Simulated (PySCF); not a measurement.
**C8H8 (SMILES C#CC=C=C=CCC): density, localisation and related maps**

The calculation's input:

```
{"job": {"kind": "uv", "xc": "CAM-B3LYP", "basis": "def2-SVPD", "nstates": 8, "ntriplets": 3}, "charge": 0, "multiplicity": 1}
C      4.246689     1.412560     0.378769
C      3.576120     0.510285    -0.048324
C      2.808418    -0.550782    -0.554677
C      1.499575    -0.629340    -0.385587
C      0.257463    -0.714616    -0.237255
C     -1.042801    -0.785694    -0.063024
C     -1.842603     0.242733     0.673375
C     -2.944272     0.821256    -0.214895
H      4.830374     2.199387     0.753275
H      3.340701    -1.320969    -1.101507
H     -1.597004    -1.620160    -0.475437
H     -1.185438     1.041792     1.021844
H     -2.302545    -0.228129     1.548817
H     -3.529156     1.553050     0.337525
H     -2.510353     1.310169    -1.084542
H     -3.612767     0.034887    -0.559767
```

Command:

```sh
OMP_NUM_THREADS=1 python probes_run.py task.json out
```

Geometry: GFN2-xTB.

Theory: CAM-B3LYP/def2-SVPD, SCF density, gas phase (PySCF).

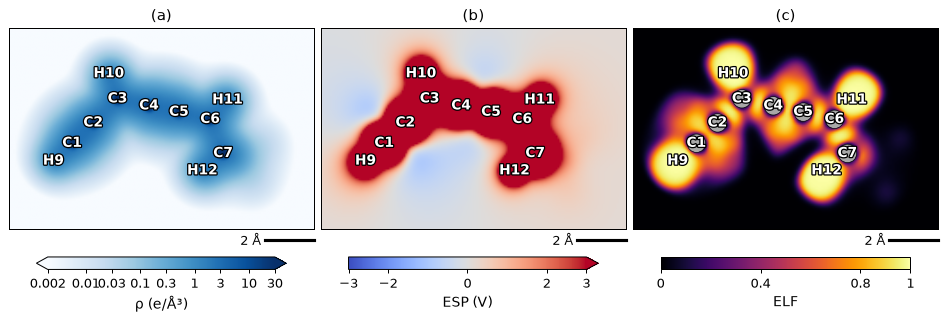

Figure 1. (a) electron density; (b) molecular electrostatic potential; (c) electron localisation function on the plane of atoms C5, C6 and C7. Grey discs cover the atomic cores in the ELF map.

Read the bonding off the picture.

The plane passes through C and H nuclei.
C–C (1.20 Å): ρ is about 2.7 e/Å³ halfway; the ELF peaks at about 0.80 between the atoms (a short, multiple covalent bond).
C–H (1.05 Å): ρ at the midpoint is about 2.1 e/Å³; the ELF climbs to about 1 towards the hydrogen, as it does in any bond to H: a covalent bond by its length.
C–C (1.25 Å): ρ at the midpoint is about 2.5 e/Å³; the ELF peaks at about 0.90 between the atoms (a multiple bond).
C–C (1.31 Å): the density is about 2.3 e/Å³ at the midpoint; the ELF peaks at about 0.95 between the atoms: a short, multiple covalent bond.
In this plane, outside the dense part of the molecule, the potential is most negative (−0.9 V) near C1.

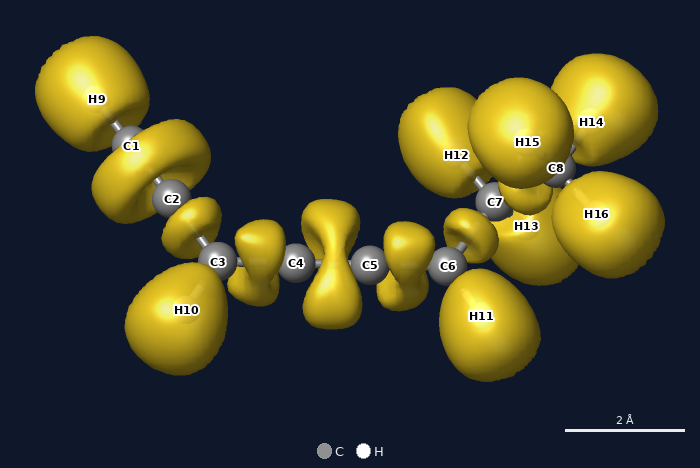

Figure 2. Isosurface of the ELF at 0.75 (yellow), seen at a tilt. Only the valence region is drawn (cores and ρ < 0.01 e/Å³ removed).

Where are the electrons localised?

At this value the surface marks out seven regions between bonded C–C atoms (shared pairs) and eight regions around hydrogen nuclei.

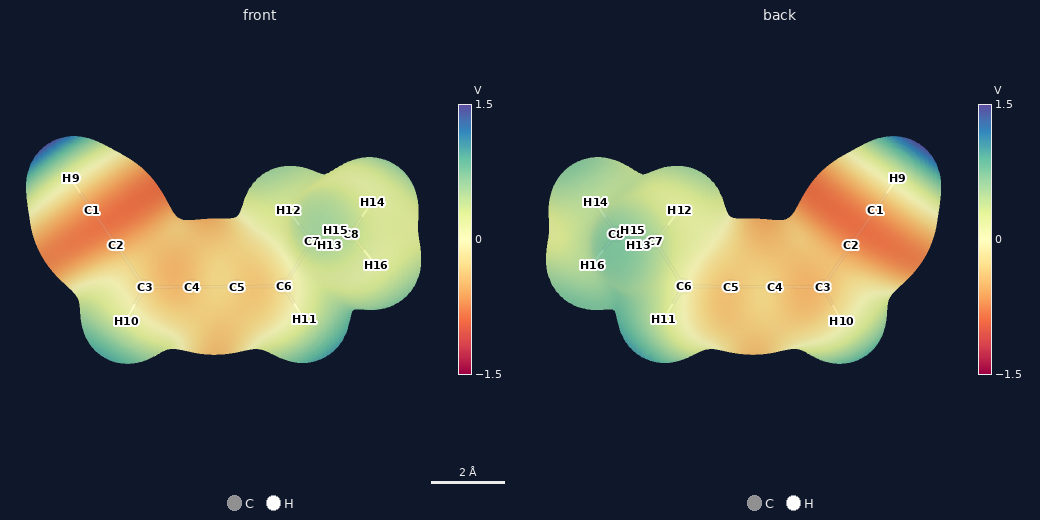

Figure 3. The electrostatic potential painted on the density surface at 0.002 e/bohr³, seen from the front and from behind; the colour scale runs from red (negative) to blue (positive).

Which sites attract a positive test charge, and which a negative one?

A positive charge is drawn to the negative regions and a negative charge to the positive ones. The most negative region (about −0.9 V) lies over C1 and C2, the most positive (about +1.4 V) over H9.

Run time: the TDDFT CAM-B3LYP/def2-SVPD run behind this (16 atoms in its input) took 94 s (wall time) on one thread of Arm Neoverse N1, with a peak memory of 1 GiB. The host was shared with other jobs, which can slow a run.
